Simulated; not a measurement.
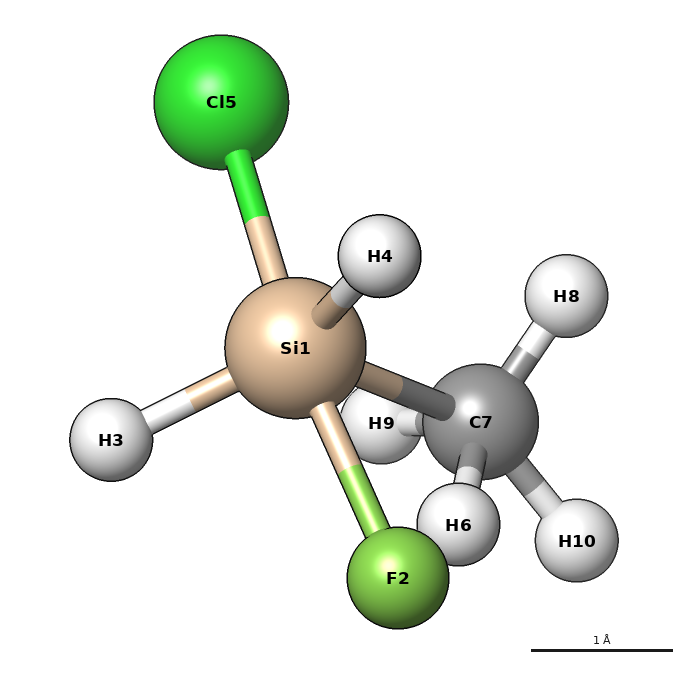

Orthographic view with a scale bar. Computed geometry: PBE0-D4/def2-TZVP saddle-point search.

Write Cartesian coordinates in Å in the frame of the picture: x to the right, y up, z towards the viewer, origin at the mean of the atomic positions.

```xyz
10
CH6ClFSi
Si  -0.65   0.32   0.69
F    0.08  -1.32   1.32
H   -1.97  -0.33   0.66
H   -0.05   0.98   1.86
Cl  -1.18   2.08  -0.38
H    0.51  -0.94   0.21
C    0.67  -0.21  -0.84
H    1.28   0.69  -0.84
H   -0.04  -0.21  -1.67
H    1.36  -1.05  -1.01
```

Cost: the run behind this (10 atoms in its input) needed 10 s of wall time on 3 threads of Intel Xeon at 2.3 GHz. The host was shared, so the time is rough. The program was a development build.
